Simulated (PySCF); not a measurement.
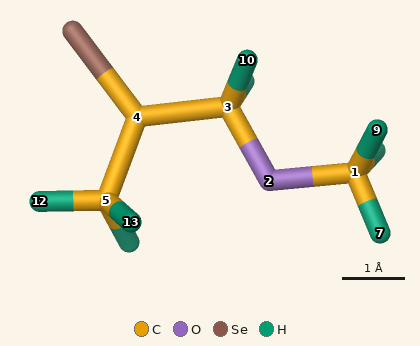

**Figure 1.** The structure as given in the input (stick view, seen at a tilt; atoms are numbered from 1 in the order of the input).

## C4H8OSe: NMR shielding calculation

The run: NMR shielding calculation of C4H8OSe, SMILES COCC(C)=[Se]. Method and program: GIAO PBE0/pcSseg-1 NMR shielding, non-relativistic, gas phase (PySCF 2.14.0).

The geometry comes from this level: GFN2-xTB. Figures and captions count atoms from 1; the log counts them from 0 in places.

### Input file
```
{"job": {"kind": "nmr", "xc": "PBE0", "basis": "pcSseg-1"}, "charge": 0, "multiplicity": 1}
C     -1.956742    -1.024508     0.145663
O     -0.645142    -0.559458    -0.043789
C     -0.239963     0.351704     0.942434
C      1.152264     0.839705     0.708809
C      1.864422     0.297035    -0.467166
Se     1.868720     2.013517     1.819257
H     -2.159437    -1.715384    -0.669857
H     -2.060465    -1.547572     1.104169
H     -2.679396    -0.199831     0.116351
H     -0.921793     1.220160     0.971710
H     -0.292172    -0.113382     1.943162
H      2.868855     0.703170    -0.543594
H      1.298400     0.525089    -1.370967
H      1.901771    -0.790718    -0.398322
```

The first line tells a small driver script what to run in PySCF; the rest is the geometry in Å.

Hardware: 1 CPU thread, shared host.

Launch command:
```bash
OMP_NUM_THREADS=1 python <driver script> task.json out
```

### Log
```
coarse grid: 53008 points
cycle   1  E = -2633.0619208348  dE = -3.326e-01  |g| = 8.301e-01  |ddm| = 3.429e+00
cycle   2  E = -2632.9855853911  dE =  7.634e-02  |g| = 8.858e-01  |ddm| = 1.222e+00
cycle   3  E = -2633.1141070032  dE = -1.285e-01  |g| = 3.196e-01  |ddm| = 9.579e-01
cycle   4  E = -2633.1327492988  dE = -1.864e-02  |g| = 1.194e-01  |ddm| = 3.517e-01
cycle   5  E = -2633.1359877450  dE = -3.238e-03  |g| = 3.390e-02  |ddm| = 1.558e-01
cycle   6  E = -2633.1362960184  dE = -3.083e-04  |g| = 4.684e-03  |ddm| = 3.760e-02
cycle   7  E = -2633.1363000918  dE = -4.073e-06  |g| = 1.557e-03  |ddm| = 4.484e-03
final grid: 112096 points
cycle   8  E = -2633.1363132616  dE =  1.265e-06  |g| = 2.625e-03  |ddm| = 5.153e-03
cycle   9  E = -2633.1363063339  dE =  6.928e-06  |g| = 5.648e-03  |ddm| = 9.003e-03
cycle  10  E = -2633.1363151763  dE = -8.842e-06  |g| = 6.316e-04  |ddm| = 6.187e-03
cycle  11  E = -2633.1363152725  dE = -9.618e-08  |g| = 5.206e-05  |ddm| = 5.388e-04
cycle  12  E = -2633.1363152733  dE = -7.508e-10  |g| = 4.079e-06  |ddm| = 6.320e-05
```

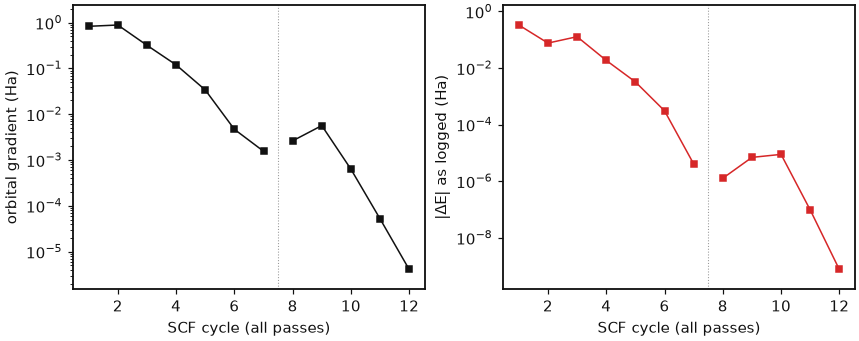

**Figure 2.** Convergence of the self-consistent field: orbital gradient and size of the energy change against the SCF cycle. The dotted line marks the change from a coarse to the final integration grid. The first 7 cycles use a coarse grid, the final grid takes over at cycle 8, and the field converges after 12 cycles in all.

```
converged SCF energy = -2633.1363152733

GIAO shielding tensors (ppm)
atom      isotropic    diamagn.    paramagn.     s11        s22        s33       span
  0 C      126.801     243.118    -116.317     98.139     99.063    183.202     85.064
  1 O      306.344     400.511     -94.167    272.943    316.374    329.715     56.772
  2 C       94.602     245.476    -150.873     72.142     74.259    137.406     65.265
  3 C     -115.676     259.954    -375.630   -324.562   -162.317    139.852    464.413
  4 C      140.868     246.467    -105.598    112.073    137.404    173.129     61.055
  5 Se    -300.028    2997.228   -3297.255  -2653.131    -89.809   1842.857   4495.987
  6 H       27.714      28.727      -1.013     23.639     25.669     33.835     10.196
  7 H       28.278      28.496      -0.218     24.875     25.769     34.191      9.316
  8 H       28.283      28.772      -0.489     24.869     25.789     34.190      9.322
  9 H       26.558      30.310      -3.752     22.216     26.449     31.009      8.793
 10 H       26.552      30.085      -3.533     22.239     26.510     30.908      8.668
 11 H       28.119      28.737      -0.618     24.056     29.236     31.065      7.009
 12 H       28.351      29.698      -1.346     24.303     28.731     32.021      7.717
 13 H       28.321      29.454      -1.133     24.251     28.773     31.939      7.688
```

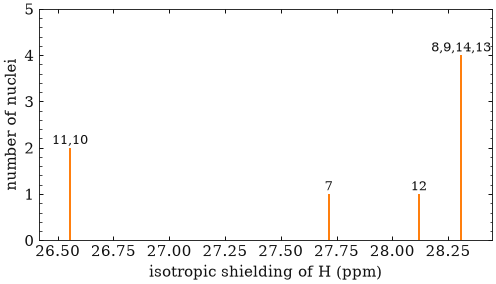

**Figure 3.** Isotropic shieldings of the hydrogen nuclei in this fixed geometry, labelled by atom number; shielding grows to the right, so chemical shift grows to the left. The least shielded is H11 (26.6 ppm), the most shielded H13 (28.4 ppm).

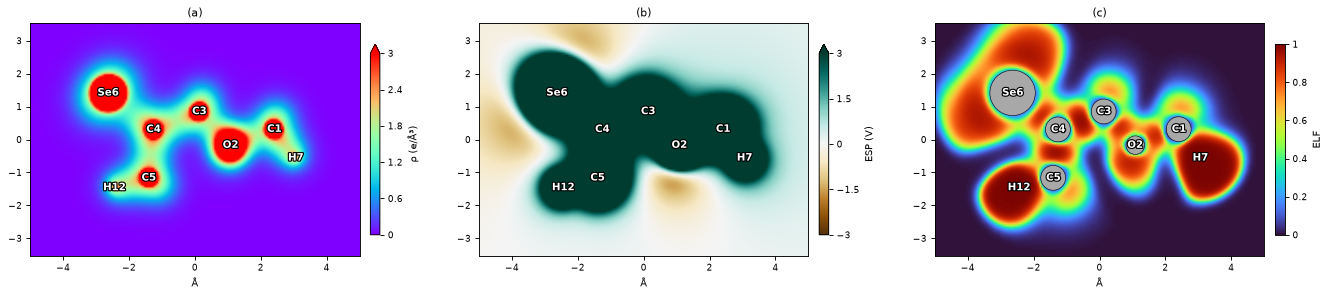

**Figure 4.** (a) electron density; (b) electrostatic potential; (c) ELF on the plane of atoms C1, O2 and C3. Grey discs, where drawn, cover atomic cores. C–O (1.40 Å): ρ is about 2.1 e/Å³ halfway, with its minimum of 1.8 e/Å³ about 0.5 Å from C; the ELF peaks at about 0.90 between the atoms (a polar covalent bond).

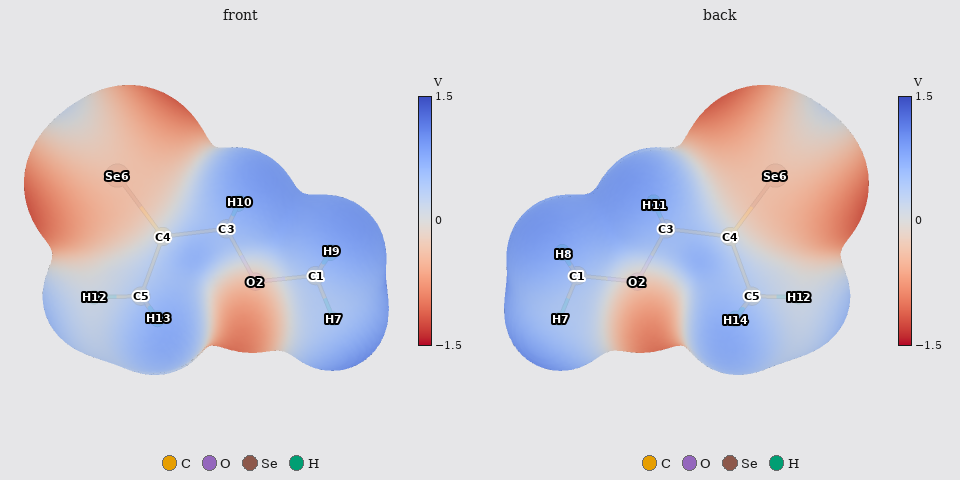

**Figure 5.** The molecular electrostatic potential painted on the density surface at 0.002 e/bohr³, seen face on and from behind; the colour scale runs from red (negative) to blue (positive). Its dipole moment is 2.88 D.

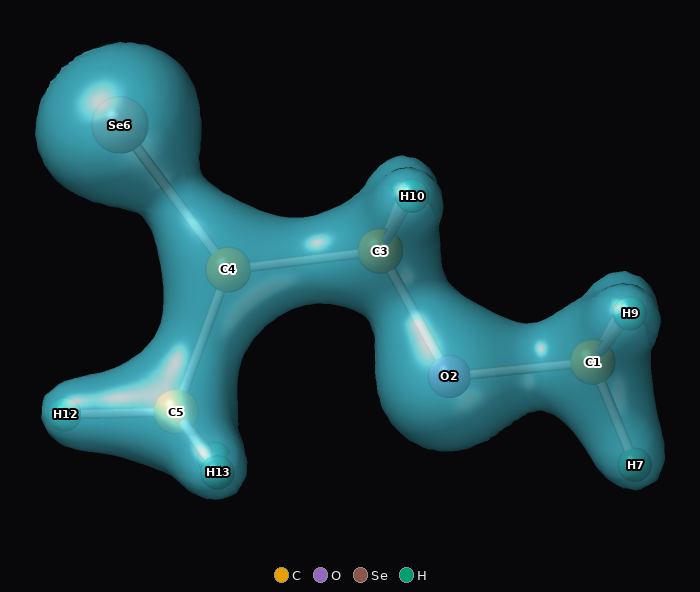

**Figure 6.** Isosurface of the electron density at 1 e/Å³ (cyan), seen face on. At this value the surface is in one piece. On the grid the lowest density along these lines, outside the cores, is 1.8 e/Å³ (C–O, 1.40 Å), 1.8 e/Å³ (C–C, 1.48 Å), 1.3 e/Å³ (C–Se, 1.77 Å) and 1.9 e/Å³ (C–H, 1.09 Å).

### Key numbers

```tsv
quantity	value
outcome	converged
total energy	−2633.136315 hartree
HOMO	−6.06 eV
LUMO	−2.14 eV
dipole moment	2.88 D
isotropic shielding, C	−115.7 to 140.9 ppm
isotropic shielding, O	306.3 ppm
isotropic shielding, Se	−300.0 ppm
isotropic shielding, H	26.6 to 28.4 ppm
wall time	28 s
peak memory	0.85 GiB
```

### Remarks

Spin–orbit coupling is left out, which matters for the heavy atoms.

Hardware: one thread of Arm Neoverse V2. The machine was shared with other jobs.
